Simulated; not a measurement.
**Tetragonal PbO monolayer in a perpendicular field**

What dipole does a perpendicular field induce in the tetragonal PbO monolayer, and does the gap follow? A positive field points along +c.

Method: plane-wave DFT, PBE-D3(BJ), built-in PAW.

## (1) The structure

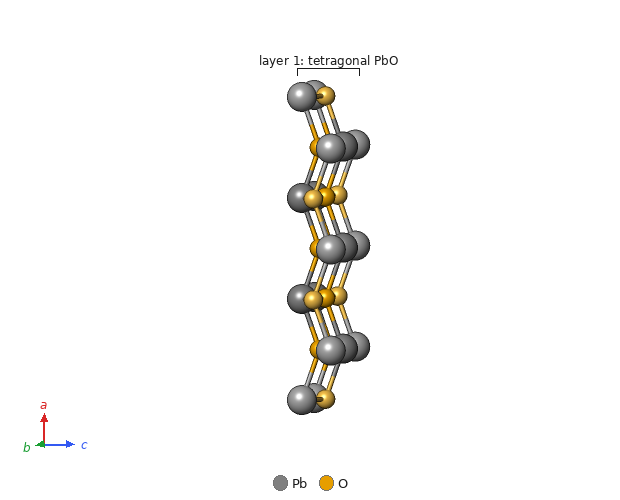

The starting structure, seen from the side, with the c axis across the page (lead grey, oxygen orange). 2×1×1 cells are drawn. Some periodic images of atoms are drawn too.

The cell holds 4 atoms: 2 Pb and 2 O. Cell: a = 4.050 Å, b = 4.050 Å, c = 33.814 Å, α = 90.0°, β = 90.0°, γ = 90.0°. Vacuum lies along c.

## (2) Relaxation

The starting cell is a guess, so the in-plane lattice and the atoms are relaxed first, with the slab cut off from its images along the normal.

The input, input.yaml:

```yaml
crystal:
  lattice:
    - [4.05, 0.0, 0.0]
    - [0.0, 4.05, 0.0]
    - [0.0, 0.0, 33.8142135623]
  atoms:
    - { symbol: Pb, position: [0.5, 0.0, 0.4790884747] }
    - { symbol: O, position: [0.0, 0.0, 0.5] }
    - { symbol: O, position: [0.5, 0.5, 0.5] }
    - { symbol: Pb, position: [0.0, 0.5, 0.5209115253] }
  periodic: [true, true, false]
kpoints:
  mp_grid: { grid: [8, 8, 1] }
hamiltonian:
  xc: pbe
  dispersion: d3bj
scf:
  occupations: { method: fermi_dirac, width: 0.05 }
  convergence: { dr2_threshold: 1.0e-09 }
relax:
  f_tol: 0.004
  max_steps: 90
  cell: {}
output:
  write_potential: true
  write_density: true
  volumetric_format: npy
```

Run with:

```console
$ dft run input.yaml --threads 2 --pin off --max-ram 3072MiB --backend cpu --events-out ev --progress --plain --runs-dir out
```

Numbers of over 12 decimals in the logs are rounded to 6 here.

The log of the run:

```text
Warning: relax.cell: scf.convergence.dr2_threshold = 1e-9 eV is looser than the 3.07020944278e-10 eV advised for a relaxation that steers and ends on the stress (1e-10 eV for each atom of the cell: 4, times the square of relax.cell.stress_2d_tol = 0.05 N/m over 11.4 Å (the atoms' height at the walk's start and 5 Å past either face), 4.381e-2 GPa, over a crystal's default 0.05). What an SCF threshold leaves in a stress goes as its square root, and in the free energy as the threshold itself, and one threshold admits the most on a small cell: [figures from the program's tests cut] Set scf.convergence.dr2_threshold to 3.07020944278e-10 eV or tighter. [rest of the remark cut]
Engine: dft, aarch64-unknown-linux-gnu
Pseudopotentials: kind: paw
Pseudopotential: Pb, paw, valence charge 14, recommended cutoff 420 eV (normal), Pb.paw
Pseudopotential: O, paw, valence charge 6, recommended cutoff 420 eV (normal), O.paw
Functional definition: PBE
  parameter kappa = 0.804
  parameter beta = 0.066725
  exchange = pbe_x(kappa = kappa, mu = beta*pi^2/3)
  correlation = pbe_c(beta = beta)
Crystal: 4 atoms, lattice volume = 554.638 Å³
Basis set: ecut = 420 eV, 10897 PW (Γ), exchange–correlation on 60×60×480 points (8 copies of the dense FFT grid, shifted against one another)
Bands: 24, of which v1, the nominal top of the filled ones, is band 20 counted from 1 (19 counted from 0)
Symmetry: 16 space group operations
Space group: P4/nmm (ITA 129), of the structure as read, at distance tolerance 8.2e-5 Å
k-points: 15 of 64
Non-local potential: Pb, projectors of the file, l = 0: 2, l = 1: 2, l = 2: 2, l = 3: 2
Non-local potential: O, projectors of the file, l = 0: 2, l = 1: 2, l = 2: 1
PAW form: soft (Blöchl's): semilocal exchange-correlation on the pseudo side does not see the compensation charge
PAW one-centre angular grid: Pb, 590 points (default); XC on 64 Gauss nodes
PAW one-centre angular grid: O, 110 points (default); XC on 64 Gauss nodes
Initial density: superposition of atomic densities (neutral atoms: chi_scale 0, normalization atom), corrected by the library's trained network
Initial wavefunctions: pseudopotential atomic-orbital guess
Functional: x = pbe(κ = 0.804, μ = 0.219515), c = pbe(β = 0.066725)
SCF iter   1: F=—  HF=-24944.185833 eV  |F-HF|=—  |Δ(HF+E_count)|=         —  Δρ=2.34e-3  dr2=1.39e-2  ethr=1.77e-3  ⟨swp⟩=12.5  Hψ=2936  notcnv=0
preconditioner: auto → Resta (q_TF=auto, 1.760 Å⁻¹)  ε∞=1.4  [insulator: Δε(μ)=1.541 eV  Ē_g=15.561 eV  σ=0.050 eV  W_gap=1.00  n_scr=54 (ndim 8)  ℏωp=10.0 eV  f_vac=0.831  D(μ)=0.00/eV (n_scr^D=0)  ε∞_Penn≈1.4  vacuum switching on, ρ_ref=1.8e-2 e/Å³]
SCF iter   2: F=—  HF=-24944.191556 eV  |F-HF|=—  |Δ(HF+E_count)|=   5.72e-3  Δρ=1.12e-3  dr2=3.82e-3  ethr=3.47e-5  ⟨swp⟩=4.1  Hψ=1159  notcnv=0
SCF iter   3: F=—  HF=-24944.194790 eV  |F-HF|=—  |Δ(HF+E_count)|=   3.23e-3  Δρ=9.52e-4  dr2=4.89e-3  ethr=9.54e-6  ⟨swp⟩=3.3  Hψ=877  notcnv=0
SCF iter   4: F=—  HF=-24944.193974 eV  |F-HF|=—  |Δ(HF+E_count)|=   8.16e-4  Δρ=8.20e-5  dr2=3.52e-5  ethr=9.54e-6  ⟨swp⟩=3.3  Hψ=718  notcnv=0
SCF iter   5: F=—  HF=-24944.193950 eV  |F-HF|=—  |Δ(HF+E_count)|=   2.38e-5  Δρ=3.01e-5  dr2=3.53e-6  ethr=8.79e-8  ⟨swp⟩=3.8  Hψ=1004  notcnv=0
SCF iter   6: F=—  HF=-24944.194004 eV  |F-HF|=—  |Δ(HF+E_count)|=   5.44e-5  Δρ=9.24e-6  dr2=5.86e-7  ethr=8.82e-9  ⟨swp⟩=2.5  Hψ=721  notcnv=0
SCF iter   7: F=—  HF=-24944.194004 eV  |F-HF|=—  |Δ(HF+E_count)|=   4.23e-9  Δρ=1.67e-6  dr2=1.25e-8  ethr=1.46e-9  ⟨swp⟩=3.2  Hψ=889  notcnv=0
SCF iter   8: F=—  HF=-24944.194005 eV  |F-HF|=—  |Δ(HF+E_count)|=   5.00e-8  Δρ=5.37e-7  dr2=1.99e-9  ethr=3.13e-11  ⟨swp⟩=3.7  Hψ=940  notcnv=0
SCF iter   9: F=-24944.194005 eV  HF=-24944.194005 eV  |F-HF|=7.64e-11  |Δ(HF+E_count)|=  4.37e-10  Δρ=1.06e-7  dr2=4.29e-11  ethr=2.50e-12  ⟨swp⟩=12.5  Hψ=3074  notcnv=0
SCF 1 converged in 9 iterations: F = -24944.194005 eV  dr2 = 4.29e-11
  greatest PAW one-centre occupation: 0.987 electrons in one spin orbital (limit 2), on the Pb atom at site 3 (counted from 0), in its partial waves of l = 2
relax step   1: F+E_penalty+E_count = -24944.19400450 eV  Δ(F+E_penalty+E_count) = +0.000e0 eV  max|allowed force component| = 6.613e0 eV/Å  Δτ_max = 0.0000 Å  P = +21.281 N/m  Ω = 554.638 Å³  fix = [c, alpha, beta]  reactions: c +0.000 N/m  (9 SCF iters, accepted)
Crystal: 4 atoms, lattice volume = 564.861 Å³
Basis set: ecut = 420 eV, 11049 PW (Γ), exchange–correlation on 60×60×480 points (8 copies of the dense FFT grid, shifted against one another)
Initial density: handed on by an earlier stage of this run
Initial wavefunctions: those handed on with the density
iter 1 solved again at ethr=2.56e-4 eV; its pass at ethr=3.10e-3 eV (dr2=1.02e-1 eV) is discarded
SCF iter   1: F=—  HF=-24946.546836 eV  |F-HF|=—  |Δ(HF+E_count)|=         —  Δρ=5.27e-3  dr2=1.03e-1  ethr=2.56e-4  ⟨swp⟩=2.5  Hψ=3029  notcnv=0
preconditioner: auto → Resta (q_TF=auto, 1.755 Å⁻¹)  ε∞=1.4  [insulator: Δε(μ)=1.735 eV  Ē_g=15.097 eV  σ=0.050 eV  W_gap=1.00  n_scr=54 (ndim 8)  ℏωp=9.9 eV  f_vac=0.823  D(μ)=0.00/eV (n_scr^D=0)  ε∞_Penn≈1.4  vacuum switching on, ρ_ref=1.7e-2 e/Å³]
SCF iter   2: F=—  HF=-24946.532972 eV  |F-HF|=—  |Δ(HF+E_count)|=   1.39e-2  Δρ=2.07e-3  dr2=2.84e-2  ethr=2.56e-4  ⟨swp⟩=3.7  Hψ=771  notcnv=0
SCF iter   3: F=—  HF=-24946.532915 eV  |F-HF|=—  |Δ(HF+E_count)|=   5.78e-5  Δρ=2.09e-3  dr2=1.95e-2  ethr=7.11e-5  ⟨swp⟩=3.8  Hψ=816  notcnv=0
SCF iter   4: F=—  HF=-24946.530458 eV  |F-HF|=—  |Δ(HF+E_count)|=   2.46e-3  Δρ=3.18e-4  dr2=2.48e-4  ethr=4.87e-5  ⟨swp⟩=3.1  Hψ=753  notcnv=0
SCF iter   5: F=—  HF=-24946.530600 eV  |F-HF|=—  |Δ(HF+E_count)|=   1.43e-4  Δρ=6.11e-5  dr2=1.71e-5  ethr=6.21e-7  ⟨swp⟩=3.1  Hψ=855  notcnv=0
SCF iter   6: F=—  HF=-24946.530547 eV  |F-HF|=—  |Δ(HF+E_count)|=   5.38e-5  Δρ=1.55e-5  dr2=7.24e-7  ethr=4.27e-8  ⟨swp⟩=3.2  Hψ=797  notcnv=0
SCF iter   7: F=—  HF=-24946.530594 eV  |F-HF|=—  |Δ(HF+E_count)|=   4.72e-5  Δρ=3.74e-6  dr2=8.56e-8  ethr=1.81e-9  ⟨swp⟩=2.9  Hψ=821  notcnv=0
SCF iter   8: F=—  HF=-24946.530594 eV  |F-HF|=—  |Δ(HF+E_count)|=   1.84e-8  Δρ=7.97e-7  dr2=2.13e-9  ethr=2.14e-10  ⟨swp⟩=2.6  Hψ=756  notcnv=0
SCF iter   9: F=-24946.530594 eV  HF=-24946.530594 eV  |F-HF|=1.16e-10  |Δ(HF+E_count)|=   1.00e-9  Δρ=2.19e-7  dr2=1.40e-10  ethr=2.50e-12  ⟨swp⟩=12.4  Hψ=3218  notcnv=0
SCF 2 converged in 9 iterations: F = -24946.530594 eV  dr2 = 1.40e-10
  greatest PAW one-centre occupation: 0.985 electrons in one spin orbital (limit 2), on the Pb atom at site 3 (counted from 0), in its partial waves of l = 2
[...]
SCF iter   8: F=—  HF=-24947.517740 eV  |F-HF|=—  |Δ(HF+E_count)|=   3.66e-8  Δρ=6.94e-7  dr2=1.60e-9  ethr=1.41e-10  ⟨swp⟩=2.7  Hψ=731  notcnv=0
SCF iter   9: F=-24947.517740 eV  HF=-24947.517740 eV  |F-HF|=2.91e-11  |Δ(HF+E_count)|=   2.45e-9  Δρ=7.74e-8  dr2=2.72e-11  ethr=2.50e-12  ⟨swp⟩=11.3  Hψ=2943  notcnv=0
SCF 3 converged in 9 iterations: F = -24947.517740 eV  dr2 = 2.72e-11
  greatest PAW one-centre occupation: 0.984 electrons in one spin orbital (limit 2), on the Pb atom at site 3 (counted from 0), in its partial waves of l = 2
relax step   3: F+E_penalty+E_count = -24947.51773969 eV  Δ(F+E_penalty+E_count) = -9.871e-1 eV  max|allowed force component| = 1.199e0 eV/Å  Δτ_max = 0.1946 Å  P = +1.239 N/m  Ω = 563.355 Å³  energy of the carried Pulay correction = -2.189e-3 eV  fix = [c, alpha, beta]  reactions: c +0.000 N/m  (9 SCF iters, accepted)
[...]
relax step   4: F+E_penalty+E_count = -24947.62788417 eV  Δ(F+E_penalty+E_count) = -1.101e-1 eV  max|allowed force component| = 3.909e-1 eV/Å  Δτ_max = 0.1376 Å  P = -0.479 N/m  Ω = 542.945 Å³  energy of the carried Pulay correction = +2.990e-3 eV  fix = [c, alpha, beta]  reactions: c +0.000 N/m  (9 SCF iters, accepted)
[...]
relax step   5: F+E_penalty+E_count = -24947.63646867 eV  Δ(F+E_penalty+E_count) = -8.585e-3 eV  max|allowed force component| = 1.362e-2 eV/Å  Δτ_max = 0.0328 Å  P = -0.127 N/m  Ω = 547.502 Å³  energy of the carried Pulay correction = +1.817e-3 eV  fix = [c, alpha, beta]  reactions: c +0.000 N/m  (8 SCF iters, accepted)
[...]
relax step   6: F+E_penalty+E_count = -24947.63739826 eV  Δ(F+E_penalty+E_count) = -9.296e-4 eV  max|allowed force component| = 3.224e-3 eV/Å  Δτ_max = 0.0041 Å  P = -0.040 N/m  Ω = 545.351 Å³  energy of the carried Pulay correction = +2.370e-3 eV  fix = [c, alpha, beta]  reactions: c +0.000 N/m  (7 SCF iters, accepted)
[...]
relax step   7: F+E_penalty+E_count = -24947.63509397 eV  Δ(F+E_penalty+E_count) = +2.304e-3 eV  max|allowed force component| = 3.345e-3 eV/Å  Δτ_max = 0.0000 Å  P = -0.057 N/m  Ω = 545.351 Å³  fix = [c, alpha, beta]  reactions: c +0.000 N/m  stress off target by 5.74e-2 N/m on what of the cell is left free  SCF on the basis re-selected at this cell (its energy is not comparable with the rows above)  (5 SCF iters)
[...]
relax step   8: F+E_penalty+E_count = -24947.63536701 eV  Δ(F+E_penalty+E_count) = -2.730e-4 eV  max|allowed force component| = 1.735e-3 eV/Å  Δτ_max = 0.0008 Å  P = -0.007 N/m  Ω = 544.540 Å³  energy of the carried Pulay correction = +2.262e-4 eV  fix = [c, alpha, beta]  reactions: c +0.000 N/m  (6 SCF iters, accepted)
iter 1 solved again at ethr=4.19e-7 eV; its pass at ethr=3.10e-3 eV (dr2=1.68e-4 eV) is discarded
SCF iter   1: F=—  HF=-24947.635155 eV  |F-HF|=—  |Δ(HF+E_count)|=         —  Δρ=3.78e-6  dr2=2.47e-8  ethr=4.19e-7  ⟨swp⟩=5.2  Hψ=3840  notcnv=0
eigensolver tolerance schedule: the retry pair's looser diagonalisation over-reported the residual by 6793.79 of it (diagonalisation noise at 11.24 of the residual, at the tolerance the schedule requests for it); recorded, not acted on — ethr = c·dr2/N_el stays at c = 1.0e-1
preconditioner: auto → Resta (q_TF=auto, 1.766 Å⁻¹)  ε∞=1.5  [insulator: Δε(μ)=2.593 eV  Ē_g=14.665 eV  σ=0.050 eV  W_gap=1.00  n_scr=54 (ndim 8)  ℏωp=10.1 eV  f_vac=0.807  D(μ)=0.00/eV (n_scr^D=0)  ε∞_Penn≈1.5  vacuum switching on, ρ_ref=1.6e-2 e/Å³]
SCF iter   2: F=—  HF=-24947.635163 eV  |F-HF|=—  |Δ(HF+E_count)|=   7.81e-6  Δρ=2.97e-6  dr2=5.50e-8  ethr=6.17e-11  ⟨swp⟩=5.7  Hψ=1371  notcnv=0
SCF iter   3: F=—  HF=-24947.635163 eV  |F-HF|=—  |Δ(HF+E_count)|=   7.54e-9  Δρ=1.15e-6  dr2=1.17e-9  ethr=6.17e-11  ⟨swp⟩=2.5  Hψ=588  notcnv=0
SCF iter   4: F=-24947.635163 eV  HF=-24947.635163 eV  |F-HF|=6.11e-10  |Δ(HF+E_count)|=   3.11e-9  Δρ=3.11e-7  dr2=6.10e-10  ethr=2.50e-12  ⟨swp⟩=17.1  Hψ=3348  notcnv=0
SCF 9 converged in 4 iterations: F = -24947.635163 eV  dr2 = 6.10e-10
relax step   9: F+E_penalty+E_count = -24947.63516291 eV  Δ(F+E_penalty+E_count) = +2.041e-4 eV  max|allowed force component| = 1.712e-3 eV/Å  Δτ_max = 0.0000 Å  P = -0.009 N/m  Ω = 544.540 Å³  fix = [c, alpha, beta]  reactions: c +0.000 N/m  stress off target by 8.86e-3 N/m on what of the cell is left free  SCF on the basis re-selected at this cell (its energy is not comparable with the rows above)  (4 SCF iters)
basis re-selected at this cell: Δ(F+E_penalty+E_count) = +2.041e-4 eV, ΔP = -0.002 N/m vs the last step (what re-selecting the basis moved, of the pressure what is left beyond the Pulay correction that the steps carried, after the strain that the cell walked since its last selection, with what the two solves' SCF thresholds leave and, on support functions, any second-order correction that the steps lacked; it is no m [...]
WARN: The output density's exchange-correlation potential varies sharply where the density is thin. Do not read a vacuum level from v_tot or v_xc, or from such a field of the output density. On a cell that repeats whose density bears no net charge and no dipole along the vacuum's axis use v_es (v_loc + v_h of the components); under efield.dipole_correction with no amplitude use v_es + v_field, which holds any externa [...]
SCF converged after 4 iterations
Free energy (F): -24947.635163 eV
Harris-Foulkes:  -24947.635163 eV  (|F-HF|=6.11e-10)
Internal energy: -24947.635163 eV  (E = F + TS)
E sigma→0 (E₀):  -24947.635163 eV
Fermi energy:    -3.235998 eV
--- Per-component energies (eV) ---
  E_band       = -603.138926
  E_kinetic    = 925.928275
  E_local      = -67518.355126  (includes V_loc(G=0)·N_el)
  E_nonlocal   = 797.929856
  E_hartree    = 33192.545426
  E_xc         = -587.888614
  E_vxc        = -451.498414  (∫ρ·V_xc dr)
  E_paw        = -21128.331827  (= ΣΔE_a)
  E_vpaw       = -742.239322  (= ΣTr[D̂ρ^β])
  E_aug_tail   = 0.004866  (compensation charges beyond the density's cutoff)
  E_ewald      = 29371.081132
  E_disp       = -0.549152  (pairwise vdW)
  E_smearing   = -0.000000  (= −TS)
  E_closure    = -0.000000  (closes the sum)
  Σ components = -24947.635163   (vs F -24947.635163, Δ=0.00e0)
--- Forces (eV/Å), atoms counted from 1 ---
  atom   1  Pb     0.00000000     0.00000000    -0.00171227
  atom   2  O      0.00000000     0.00000000     0.00000000
  atom   3  O      0.00000000     0.00000000    -0.00000000
  atom   4  Pb     0.00000000     0.00000000     0.00171227
  max |Σ_I F_I| component: 0.00e0 eV/Å
--- 2D stress c σ (N/m, compression-positive) ---
       -0.008864       0.000000       0.000000
        0.000000      -0.008864       0.000000
        0.000000       0.000000       0.000000
  P = ½ c Tr σ = -0.0089 N/m
--- Band table (eV; the first three rows and the last of 15) ---
  k-point 0: bands = [... 16 lower, -5.6523, -5.5661, -5.5661, -4.5717, -1.9788 (-1.9788°), -1.9548 (-1.9548°), -0.0236, 0.0271]
  k-point 1: bands = [... 16 lower, -5.9139, -5.6692, -5.5313, -4.5837, -1.6816 (-1.6816°), -1.6612 (-1.6612°), 0.1370, 0.1480]
  k-point 2: bands = [... 16 lower, -6.2176, -5.9575, -5.6645, -4.6534, -1.0874 (-1.0874°), -0.9893 (-0.9893°), -0.5179, 0.6015]
  k-point 14: bands = [... 16 lower, -5.8419, -5.8419, -4.9554, -4.9554, -1.3664, -1.3664, 0.6482, 0.6482]
  ° read free of the cell's end (the report's vacuum.weakly_bound_levels)
--- Relaxed structure (7 steps of the walk, 7 accepted, 2 SCFs on fresh bases) ---
  F+E_penalty+E_count = -24947.63516291 eV   max|allowed force component| = 1.712e-3 eV/Å   (the final SCF, on the basis selected at the relaxed cell)
  cell:  # Å, volume = 544.5403 Å³
    - [4.012965, 0, 0.0]
    - [0, 4.012965, 0.0]
    - [0.0, 0.0, 33.8142135623]
  atoms:
    - { symbol: Pb, position: [0.5, 0, 0.464322] }
    - { symbol: O, position: [0, 0, 0.5] }
    - { symbol: O, position: [0.5, 0.5, 0.5] }
    - { symbol: Pb, position: [0, 0.5, 0.535678] }
```

It took 71 s on 2 threads of Arm Neoverse V1, shared host; peak memory 0.75 GiB; 2.3 min of CPU time.

The steps of the relaxation:

```tsv
step	energy less that of the first step (eV)	largest force component (eV/Å)	volume (Å³)
1	0.0000	6.6134	554.64
2	-2.3366	3.8812	564.86
3	-3.3237	1.1985	563.35
4	-3.4339	0.3909	542.95
5	-3.4425	0.0136	547.50
6	-3.4434	0.0032	545.35
7*	-3.4411	0.0033	545.35
8	-3.4414	0.0017	544.54
9*	-3.4412	0.0017	544.54
```

Relaxation steps marked * repeat the geometry before them on a plane-wave basis chosen anew for their cell, so energy and pressure can jump there.

The run keeps the 16 symmetry operations that it works with, so distortions that break them were not tested.

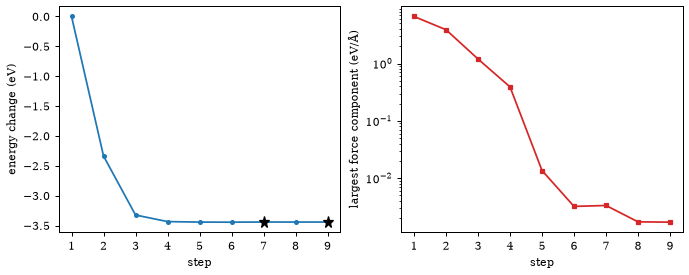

Energy and largest force along the relaxation. Stars mark steps on a basis chosen anew.

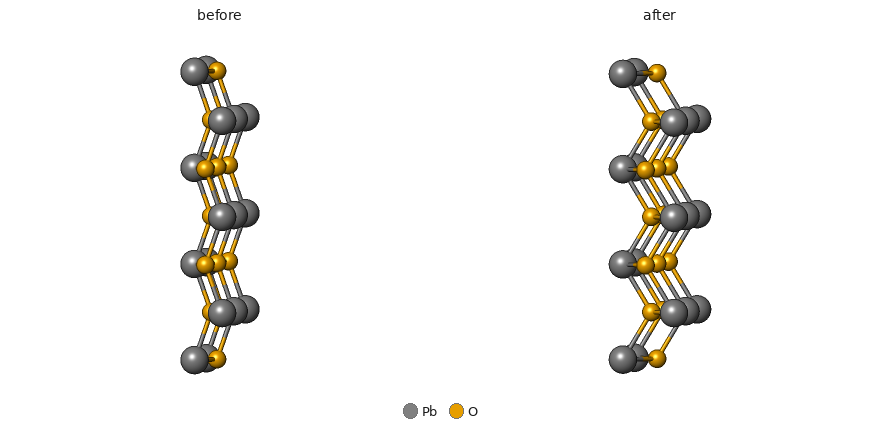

The structure before and after the relaxation, drawn at the same scale.

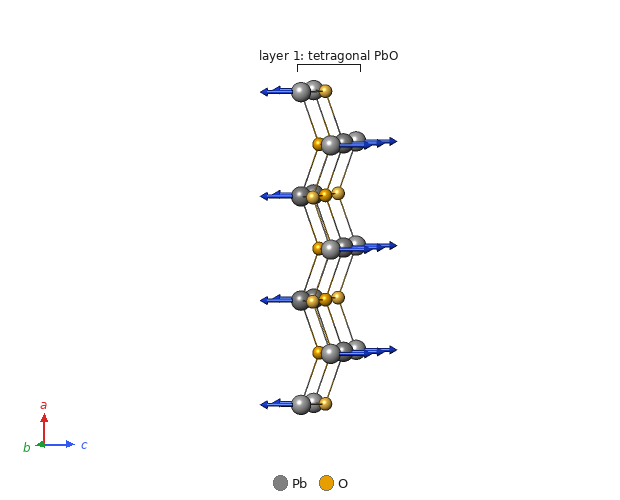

Displacements in the relaxation, exaggerated, measured against the changing cell; the longest in the cell stands for 0.50 Å. 2×1×1 cells are drawn. Some periodic images of atoms are drawn too.

```tsv
cell as run	before	after	change
a (Å)	4.050	4.013	-0.9 %
b (Å)	4.050	4.013	-0.9 %
```

The atoms that moved most (Å, along periodic axes as changes of fractional coordinates times the final cell, across vacuum about the mean position):

```tsv
atom	dx	dy	dz	length
Pb4	0.000	0.000	0.499	0.499
Pb1	0.000	0.000	-0.499	0.499
```

The relaxed structure:

```xyz
4
Lattice="4.0130 0.0000 0.0000 0.0000 4.0130 0.0000 0.0000 0.0000 33.8142" Properties=species:S:1:pos:R:3
Pb    2.0065    0.0000   15.7007
O     0.0000    0.0000   16.9071
O     2.0065    2.0065   16.9071
Pb    0.0000    2.0065   18.1135
```

Numbers from this step:

```
gap on the k-mesh : 2.593 eV
```

The lattice constant a goes from 4.050 to 4.013 Å.

(Part 1 of 2 ends here.)

[Logs are printed without paths, hosts, clocks, repeated set-up lines and the standing remarks that a program may print on its own settings, such as how far it seeks lower states.]

[Hosts, paths, dates, database ids (printed as entryN), source tags and the programs' standing remarks are cut or masked in the printed files.]

[Maps of the electrostatic potential energy from the program leave out the sawtooth potential of an applied field or a dipole correction, so their vacuum need not be flat; planar profiles and work functions include it.]
